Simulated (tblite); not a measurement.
## Run report: C2H3ClNSi, frequency calculation

- system: C2H3ClNSi, multiplicity 2
- method: GFN1-xTB, U-SCC (tblite 0.8.0)

The geometry was optimised with GFN1-xTB.

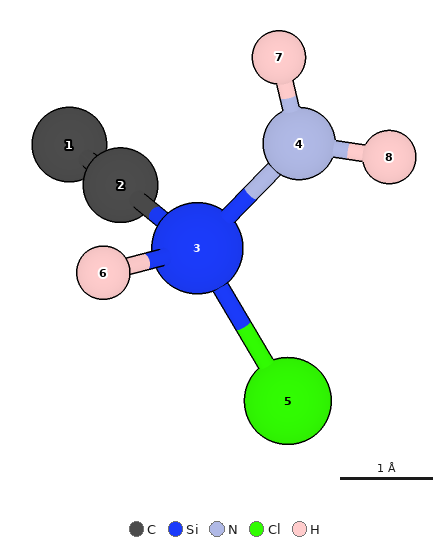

Fig. 1: The structure (ball-and-stick view, seen at a tilt; atoms are numbered from 1 in the order of the input).

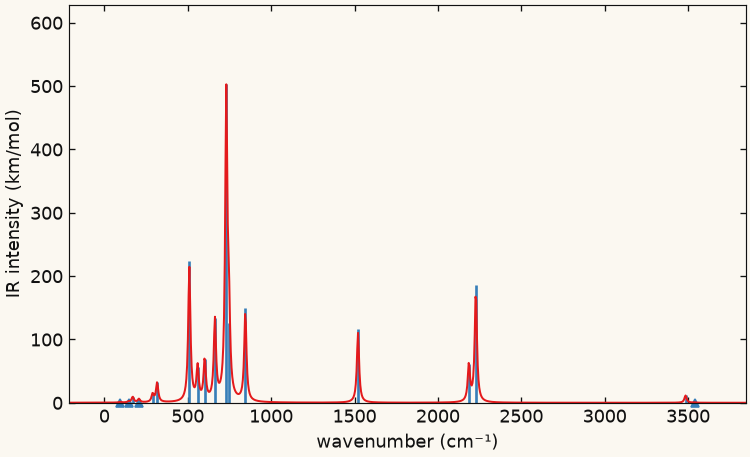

Fig. 2: Harmonic infrared spectrum, unscaled: sticks (degenerate modes added up, dark ones marked on the axis) with a Lorentzian envelope of 16 cm⁻¹ full width, scaled to the tallest stick. 18 modes from 95 to 3539 cm⁻¹, none imaginary. The strongest line is at 731 cm⁻¹ (503 km/mol).

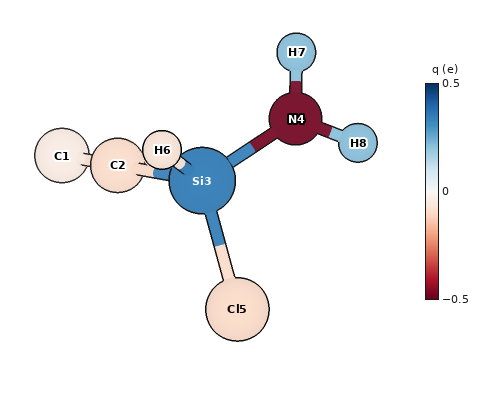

Fig. 3: Mulliken charges, as the colour of each atom (ball-and-stick view, seen at a tilt; atoms are numbered from 1 in the order of the input). By element: C −0.10 to −0.05, Si +0.35, N −0.48, Cl −0.09 and H −0.06 to +0.21 e.

These pictures come from the run below.

Input (calc.py):
```python
# GFN1-xTB harmonic vibrations
import json
import numpy as np
from tblite.interface import Calculator
from tblite.interface import symbols_to_numbers
from ase.data import atomic_masses

symbols = list(map(str, np.loadtxt("start.xyz", skiprows=2, usecols=0, dtype=str, ndmin=1)))
numbers = np.array(symbols_to_numbers(symbols))
positions = np.loadtxt("start.xyz", skiprows=2, usecols=(1, 2, 3), ndmin=2) / 0.52917721

tb = Calculator("GFN1-xTB", numbers, positions, charge=0, uhf=1)
tb.set("verbosity", 0)
tb.set("accuracy", 0.01)
tb.add("spin-polarization", 1.0)
sp = tb.singlepoint()
h = 0.005  # bohr
n = positions.size
H, D = np.zeros((n, n)), np.zeros((n, 3))
for a in range(n):
    g, d = [], []
    for sign in (1, -1):
        x = positions.ravel().copy()
        x[a] += sign * h
        tb.update(x.reshape(-1, 3))
        y = tb.singlepoint()
        g.append(y.get('gradient').ravel())
        d.append(y.get('dipole'))
    H[a], D[a] = (g[0] - g[1]) / (2 * h), (d[0] - d[1]) / (2 * h)
mass = np.repeat(atomic_masses[numbers], 3)
H = (H + H.T) / 2 / np.sqrt(np.outer(mass, mass))
# project out translations and rotations
com = positions - atomic_masses[numbers] @ positions / atomic_masses[numbers].sum()
T = [np.tile(v, len(numbers)) for v in np.eye(3)] + [np.cross(com, v).ravel() for v in np.eye(3)]
U, sv, _ = np.linalg.svd((np.array(T) * np.sqrt(mass)).T)
Q = U[:, (sv > 1e-3 * sv.max()).sum():]
w, V = np.linalg.eigh(Q.T @ H @ Q)
freq = np.sign(w) * np.sqrt(np.abs(w)) * 5140.487
inten = (((Q @ V).T / np.sqrt(mass)) @ D) ** 2
inten = inten.sum(axis=1) * 974.88
print(f"E = {sp.get('energy'):.8f} Eh, max gradient {np.abs(sp.get('gradient')).max():.2e} Eh/bohr")
print("mode   frequency/cm^-1   IR/(km/mol)")
for i, (v, s) in enumerate(zip(freq, inten), 1):
    print(f"{i:4d} {v:14.2f} {s:14.3f}")
zpe = freq[freq > 0].sum() / 2 / 219474.63
print(f"imaginary modes: {(freq < -10).sum()}, zero-point energy {zpe:.6f} Eh = {zpe * 2625.4996:.4f} kJ/mol")
out = {k: np.asarray(sp.get(k)).tolist() for k in ("energy", "gradient", "charges", "dipole", "orbital-energies", "orbital-occupations")}
out.update(symbols=symbols, positions=(positions * 0.529177210903).tolist(), frequencies=freq.tolist(), intensities=inten.tolist(), zpe=zpe)
json.dump(out, open("results.json", "w"))
```

File start.xyz:
```
8

C      2.543622    -0.531450     1.300000
C      1.490036    -0.118930     0.870610
Si    -0.128438     0.523320     0.228797
N     -0.880381    -0.676118    -0.741662
Cl     0.164125     2.162826    -0.886193
H     -0.947334     0.824250     1.381712
H     -1.095422    -1.614786    -0.446376
H     -1.146217    -0.569132    -1.706887
```

Command:
```bash
python calc.py
```

Output:
```
E = -15.10742166 Eh, max gradient 1.81e-05 Eh/bohr
mode   frequency/cm^-1   IR/(km/mol)
   1          95.07          1.183
   2         145.34          1.415
   3         170.03          9.427
   4         207.42          5.792
   5         289.84         13.499
   6         316.54         32.497
   7         509.55        223.934
   8         559.22         56.005
   9         601.85         68.294
  10         663.02        133.433
  11         731.14        502.664
  12         746.92        125.931
  13         845.42        149.063
  14        1520.91        116.525
  15        2185.67         60.948
  16        2227.39        185.873
  17        3484.64         12.105
  18        3538.55          0.790
imaginary modes: 0, zero-point energy 0.042917 Eh = 112.6794 kJ/mol
```

Summary:

- outcome: converged
- total energy: −15.107422 hartree
- basis functions: 36
- largest force: 0.001 eV/Å
- zero-point energy: 0.042917 hartree
- dipole moment: 2.79 D
- wavenumbers, lowest and highest: 95 and 3539 cm⁻¹
- hardware: 1 thread of Intel Xeon @ 2.50GHz (Skylake/Cascade Lake), 189 GiB of memory available, shared host
- wall time: 1.9 s
- peak memory: 0.068 GiB
